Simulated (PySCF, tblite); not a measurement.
**C₆H₁₁B: geometry, infrared bands and NMR shifts**

Aim: predict the infrared bands and NMR shifts of C₆H₁₁B (`C=CB1CCCC1`).

Programs: tblite 0.8.0 and PySCF 2.14.0, with density-fitted response routines of our own. Each step states its level of theory. These are calculated values for one molecule in the gas phase, unless marked as measured. Atoms are numbered from 0 throughout.

## (1) Starting geometry

18 atoms, charge 0, multiplicity 1; geometry from: force field or distance geometry start.

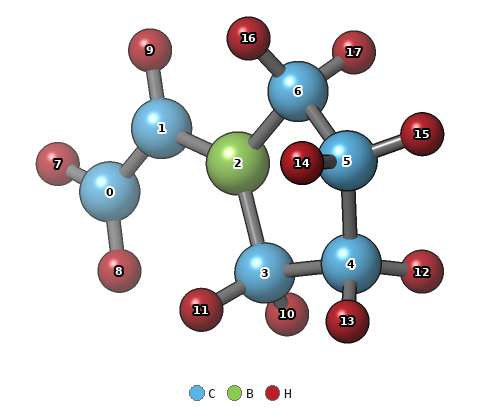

As it starts; carbon blue, boron green, hydrogen red, atoms numbered.

## (2) Optimising the geometry with GFN2-xTB

What the job is given:

```
{"job": {"kind": "relax", "xc": "GFN2-xTB", "basis": "xTB"}, "charge": 0, "multiplicity": 1}
C      2.512000    -1.010500     1.224800
C      1.878700     0.137800     0.904300
B      0.472200     0.156800     0.246900
C     -0.395300    -1.093000    -0.154100
C     -1.725000    -0.497400    -0.583400
C     -1.475700     0.965500    -0.989700
C     -0.284700     1.480700    -0.175000
H      3.491200    -0.975000     1.691700
H      2.055200    -1.977500     1.028400
H      2.368100     1.077700     1.131000
H     -0.539000    -1.775800     0.724600
H      0.093300    -1.645600    -0.979600
H     -2.448600    -0.521100     0.267800
H     -2.152700    -1.068900    -1.442200
H     -1.222000     1.019200    -2.068200
H     -2.376900     1.589700    -0.796400
H      0.370100     2.135800    -0.781700
H     -0.629700     2.008000     0.739200
```

Run with:

```bash
> OMP_NUM_THREADS=1 python probes_run.py task.json out
```

This one command runs all jobs of the session in turn.

The log of the run:

```text
step      E/eV     max force
  0    -534.23209    1.122
  1    -534.31509    0.665
  2    -534.34719    0.520
  3    -534.36873    0.296
  4    -534.37606    0.180
  5    -534.37887    0.143
  6    -534.38515    0.203
  7    -534.38819    0.139
  8    -534.39011    0.094
  9    -534.39106    0.086
 10    -534.39217    0.088
 11    -534.39367    0.097
 12    -534.39556    0.134
 13    -534.39733    0.120
 14    -534.39878    0.088
 15    -534.40014    0.094
 16    -534.40165    0.109
 17    -534.40326    0.103
 18    -534.40499    0.101
 19    -534.40714    0.115
 20    -534.40988    0.160
 21    -534.41277    0.149
 22    -534.41498    0.099
 23    -534.41638    0.084
 24    -534.41771    0.103
 25    -534.41975    0.151
 26    -534.42238    0.148
 27    -534.42450    0.110
 28    -534.42552    0.059
 29    -534.42597    0.050
 30    -534.42621    0.046
 31    -534.42637    0.030
 32    -534.42647    0.017
 33    -534.42653    0.016
 34    -534.42657    0.014
 35    -534.42659    0.012
 36    -534.42661    0.010
 37    -534.42663    0.008
```

Relaxation path: (not every step is listed)

```csv
step,energy from step 0 (eV),largest force (eV/Å)
0,0.0000,1.1223
1,-0.0830,0.6650
2,-0.1151,0.5204
3,-0.1366,0.2955
4,-0.1440,0.1799
5,-0.1468,0.1429
6,-0.1531,0.2030
7,-0.1561,0.1395
8,-0.1580,0.0941
10,-0.1601,0.0884
12,-0.1635,0.1344
14,-0.1667,0.0876
16,-0.1696,0.1086
18,-0.1729,0.1010
20,-0.1778,0.1597
22,-0.1829,0.0986
24,-0.1856,0.1031
26,-0.1903,0.1484
28,-0.1934,0.0594
30,-0.1941,0.0459
32,-0.1944,0.0173
33,-0.1944,0.0160
34,-0.1945,0.0144
35,-0.1945,0.0124
36,-0.1945,0.0103
37,-0.1945,0.0079
```

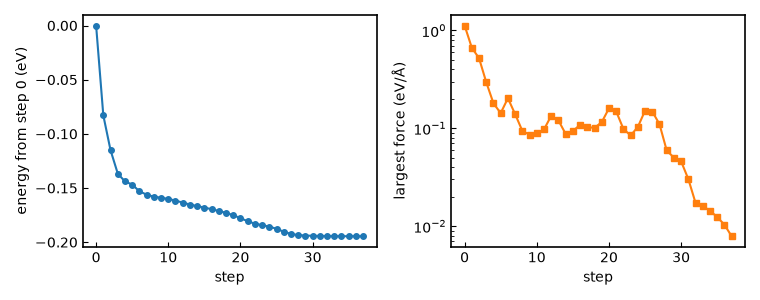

Energy and force, step by step.

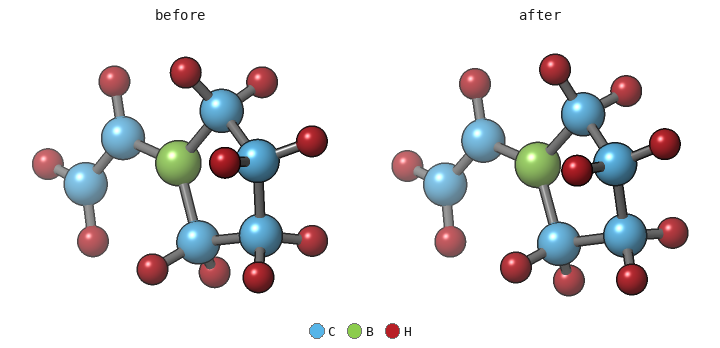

Before and after, at one scale.

Close pairs (by a distance rule), those that changed most:

```csv
bond,before (Å),after (Å),change (Å)
C3–H10,1.122,1.090,-0.032
C4–H13,1.117,1.091,-0.026
C4–H12,1.117,1.092,-0.025
C5–H15,1.113,1.091,-0.022
C3–C4,1.519,1.538,+0.019
C0–C1,1.350,1.332,-0.018
C5–H14,1.109,1.092,-0.017
C6–H16,1.107,1.091,-0.017
```

The end geometry stands in the next job.

## (3) Vibrational analysis with GFN2-xTB

What the job is given:

```
{"job": {"kind": "ir", "xc": "GFN2-xTB", "basis": "xTB"}, "charge": 0, "multiplicity": 1}
C      2.545505    -0.994623     1.242617
C      1.887112     0.118701     0.924023
B      0.495490     0.152654     0.245815
C     -0.403269    -1.079115    -0.175218
C     -1.765878    -0.456910    -0.522513
C     -1.444816     0.940395    -1.055426
C     -0.303022     1.453590    -0.164075
H      3.518923    -0.985631     1.710159
H      2.130966    -1.969880     1.043515
H      2.374883     1.060941     1.155883
H     -0.503070    -1.884930     0.552486
H      0.021924    -1.534507    -1.075188
H     -2.362260    -0.368236     0.387995
H     -2.333559    -1.050163    -1.240565
H     -1.090375     0.863730    -2.085528
H     -2.318190     1.593631    -1.047181
H      0.268325     2.245754    -0.649275
H     -0.727447     1.900915     0.740821
```

The log of the run:

```text
mode    cm-1     km/mol
  1      29.9      0.19
  2     100.2      0.97
  3     160.0      0.02
  4     225.8      0.02
  5     277.8      0.74
  6     373.2      0.43
  7     489.7      0.42
  8     500.8      0.31
  9     577.3     18.90
 10     605.4      2.55
 11     756.6      1.21
 12     805.8     87.99
 13     877.9     13.93
 14     925.0      2.54
 15     934.9     13.63
 16     955.6      0.11
 17     983.2     21.00
 18    1016.3     10.42
 19    1038.0      3.49
 20    1045.4     27.96
 21    1084.7     44.78
 22    1099.3     24.88
 23    1126.1     37.28
 24    1192.8     51.89
 25    1203.1     23.00
 26    1209.2      3.52
 27    1256.9      7.36
 28    1290.3     51.43
 29    1305.6     16.24
 30    1316.4      5.89
 31    1328.3      0.78
 32    1415.3     14.20
 33    1456.9      7.25
 34    1458.7     13.04
 35    1496.2      0.27
 36    1506.3      0.00
 37    1647.2     59.74
 38    2935.5     12.71
 39    2940.0     25.14
 40    2962.8      3.79
 41    2977.2    140.29
 42    2982.4      7.59
 43    2987.7     87.09
 44    2993.4     85.76
 45    2994.3     51.39
 46    3015.1     66.38
 47    3074.0     44.21
 48    3105.4     47.21
```

Which atoms move in the most intense modes:

```csv
cm⁻¹,km/mol,atoms
806,88.0,"B2 24 %, C3 12 %, C6 12 %"
1193,51.9,"B2 30 %, H11 12 %"
1290,51.4,"H9 11 %, C3 11 %, C6 11 %, H12 11 %"
1647,59.7,"C1 47 %, C0 44 %"
2977,140.3,"H14 33 %, H12 31 %, H13 10 %"
2988,87.1,"H16 31 %, H10 19 %, H15 17 %, H13 17 %"
2993,85.8,"H16 49 %, H15 20 %, H14 13 %"
3015,66.4,H9 91 %
```

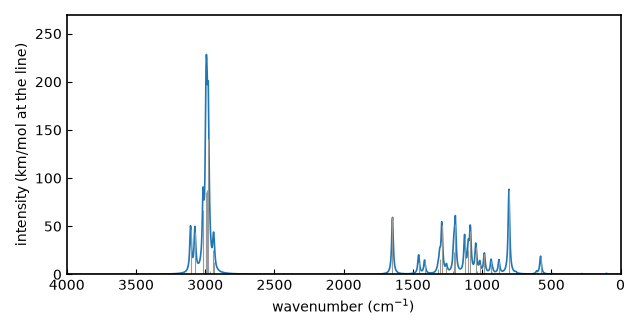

The infrared spectrum from these modes, unscaled. Lines are broadened to a width of 14 cm⁻¹ (Lorentzian).

## (4) Shielding tensors: PBE0/pcSseg-1

Settings changed since step 3:

```diff
@@ -1,2 +1,2 @@
-{"job": {"kind": "ir", "xc": "GFN2-xTB", "basis": "xTB"}, "charge": 0, "multiplicity": 1}
+{"job": {"kind": "nmr", "xc": "PBE0", "basis": "pcSseg-1"}, "charge": 0, "multiplicity": 1}
 C      2.545505    -0.994623     1.242617
```

Level: GIAO PBE0/pcSseg-1 NMR shielding, non-relativistic, gas phase.

The log of the run:

```text
coarse grid: 14424 points
cycle   1  E = -259.6269474505  dE =  7.265e-01  |g| = 4.889e-01  |ddm| = 3.643e+00
cycle   2  E = -259.6043792705  dE =  2.257e-02  |g| = 5.789e-01  |ddm| = 9.942e-01
cycle   3  E = -259.6929240472  dE = -8.854e-02  |g| = 7.662e-02  |ddm| = 5.969e-01
cycle   4  E = -259.6941250094  dE = -1.201e-03  |g| = 3.633e-02  |ddm| = 8.199e-02
cycle   5  E = -259.6944544025  dE = -3.294e-04  |g| = 9.672e-03  |ddm| = 3.168e-02
cycle   6  E = -259.6944761415  dE = -2.174e-05  |g| = 2.611e-03  |ddm| = 9.585e-03
cycle   7  E = -259.6944779057  dE = -1.764e-06  |g| = 1.499e-04  |ddm| = 2.250e-03
final grid: 137552 points
cycle   8  E = -259.7354481514  dE = -4.105e-05  |g| = 8.729e-03  |ddm| = 2.992e-02
cycle   9  E = -259.7354422395  dE =  5.912e-06  |g| = 1.009e-02  |ddm| = 1.639e-02
cycle  10  E = -259.7354682851  dE = -2.605e-05  |g| = 6.487e-04  |ddm| = 8.901e-03
cycle  11  E = -259.7354683816  dE = -9.643e-08  |g| = 1.954e-04  |ddm| = 7.219e-04
cycle  12  E = -259.7354683914  dE = -9.881e-09  |g| = 3.583e-05  |ddm| = 1.870e-04
cycle  13  E = -259.7354683916  dE = -1.636e-10  |g| = 2.587e-05  |ddm| = 5.055e-05
converged SCF energy = -259.7354683916

GIAO shielding tensors (ppm)
atom      isotropic    diamagn.    paramagn.     s11        s22        s33       span
  0 C       34.737     253.739    -219.002    -86.035     29.517    160.730    246.765
  1 C       40.174     257.068    -216.894    -83.222     25.622    178.122    261.343
  2 B       16.787     187.893    -171.106    -45.402     -5.665    101.428    146.830
  3 C      160.594     253.050     -92.456    150.633    158.773    172.375     21.742
  4 C      155.493     247.854     -92.361    131.299    162.512    172.666     41.367
  5 C      155.419     248.305     -92.886    131.026    162.386    172.846     41.820
  6 C      154.811     253.476     -98.665    144.984    151.763    167.685     22.701
  7 H       24.920      27.729      -2.809     22.377     24.520     27.862      5.485
  8 H       25.035      32.100      -7.065     21.633     24.186     29.286      7.653
  9 H       24.445      30.845      -6.400     21.102     23.849     28.384      7.282
 10 H       29.930      32.249      -2.319     24.721     29.195     35.873     11.152
 11 H       30.701      31.941      -1.240     25.307     29.529     37.267     11.961
 12 H       30.261      31.195      -0.934     25.376     28.932     36.475     11.099
 13 H       29.571      30.035      -0.463     24.625     27.826     36.263     11.638
 14 H       30.257      31.112      -0.855     25.501     28.866     36.404     10.904
 15 H       29.597      29.831      -0.235     24.700     27.754     36.336     11.637
 16 H       30.035      31.359      -1.324     25.285     28.879     35.941     10.656
 17 H       30.669      31.291      -0.622     25.753     29.137     37.118     11.365
```

It took 23 s on 1 thread of Arm Neoverse V1, shared host; peak memory 0.77 GiB.

Shifts follow as δ = σ(reference) − σ, with reference shieldings (ppm) from runs at the same level and on the same kind of geometry: 1H TMS 31.72, 13C TMS 186.9, 11B BF3·OEt2 100.1. The references are single molecules in the gas phase. Atoms listed in one row are averaged.

```csv
atoms,environment,σ (ppm),δ (ppm),δ scaled to CDCl3
C0,terminal =CH2 carbon,34.7,152.2,146.6
C1,alkene CH,40.2,146.8,141.3
"C4, C5",sp3 CH2 in a ring,155.5,31.5,28.8
"C3, C6",sp3 CH2 bonded to B,157.7,29.2,26.6
H9,hydrogen on an alkene CH,24.44,7.27,6.96
H7,hydrogen on a terminal =CH2 carbon,24.92,6.80,6.51
H8,hydrogen on a terminal =CH2 carbon,25.04,6.68,6.40
"H12, H13, H14, H15",hydrogen on an sp3 CH2 in a ring,29.92,1.80,1.80
"H10, H11, H16, H17",hydrogen on an sp3 CH2 bonded to B,30.33,1.38,1.41
B2,"boron bonded to 3 C, in a 5-membered ring",16.8,83.3,–
```

The scaled column applies a straight-line fit of computed shieldings to shifts measured in CDCl3 (root-mean-square error 0.16 ppm for H, 1.9 ppm for C).

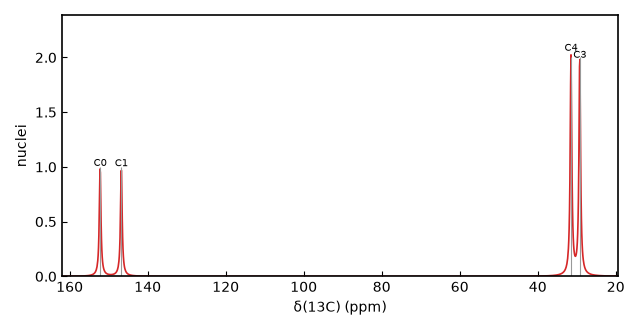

13C lines at the computed shifts, without couplings. Lines are broadened to a width of 0.49 ppm (Lorentzian).

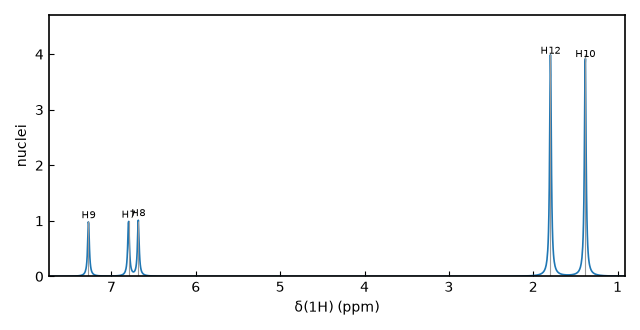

1H lines at the computed shifts, without couplings. Lines are broadened to a width of 0.02 ppm (Lorentzian).

Charges from the same density, by scheme (e):

```csv
atoms,Mulliken,IAO,Hirshfeld,ESP fit
C0,-0.12,-0.23,-0.06,-0.19
C1,-0.41,-0.27,-0.12,-0.47
B2,0.59,0.29,0.19,0.50
"C3, C6",-0.48,-0.41,-0.15,-0.23
"C4, C5",-0.21,-0.25,-0.07,-0.05
```

Mulliken charges:

C0 -0.12; C1 -0.41; B2 0.59; C3 -0.48; C4 -0.21; C5 -0.21; C6 -0.48; H7 0.12; H8 0.12; H9 0.11; H10 0.13; H11 0.14; H12 0.11; H13 0.11; H14 0.11; H15 0.11; H16 0.13; H17 0.14

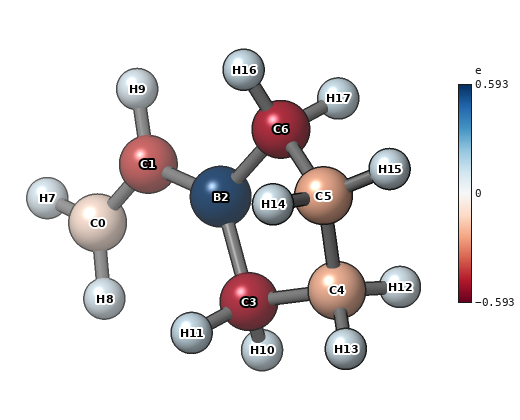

Mulliken charges, as colours on the atoms.

Mayer bond orders: C0–C1 1.95, C1–B2 1.00, B2–C3 0.99, C3–C4 1.04, C4–C5 1.03, C5–C6 1.04, C6–B2 0.99.

Ring of atoms B2, C3, C4, C5, C6: NICS(0) 0.4, NICS(1) -3.0, NICS(1)zz -2.7 ppm (means of both faces).

## (5) Outcome

| quantity | value |
| --- | --- |
| strongest single infrared mode (GFN2-xTB) | 2977 cm⁻¹, 140 km/mol |
| zero-point energy (GFN2-xTB) | 97.3 kcal/mol |
| 13C shifts against TMS (PBE0/pcSseg-1, means over atoms taken as alike) | 152.2, 146.8, 31.5, 29.2 ppm |
| 1H shifts against TMS (PBE0/pcSseg-1, means over atoms taken as alike) | 7.27, 6.80, 6.68, 1.80, 1.38 ppm |
| 11B shifts against BF3·OEt2 (PBE0/pcSseg-1) | 83.3 ppm |

What this shows: Over 37 steps the energy fell by 0.195 eV; of the close pairs, C3–H10 changed most, 1.122 to 1.090 Å. All 48 modes are real, so the xTB geometry is a minimum. The strongest single mode, at 2977 cm⁻¹, is carried by H14, H12, H13. Unscaled tight-binding wavenumbers are off by several per cent, some by more. Its intensities can rank the bands wrongly. The most deshielded carbon is C0 (terminal =CH2 carbon), at 152.2 ppm: as expected for a trigonal carbon in a double bond. The most deshielded hydrogen is H9 (hydrogen on an alkene CH), at 7.27 ppm: attached to an sp2 carbon and in the plane of the double bond. At PBE0/pcSseg-1: Shielding is most anisotropic at C1 (span 261 ppm, paramagnetic term -217 ppm).
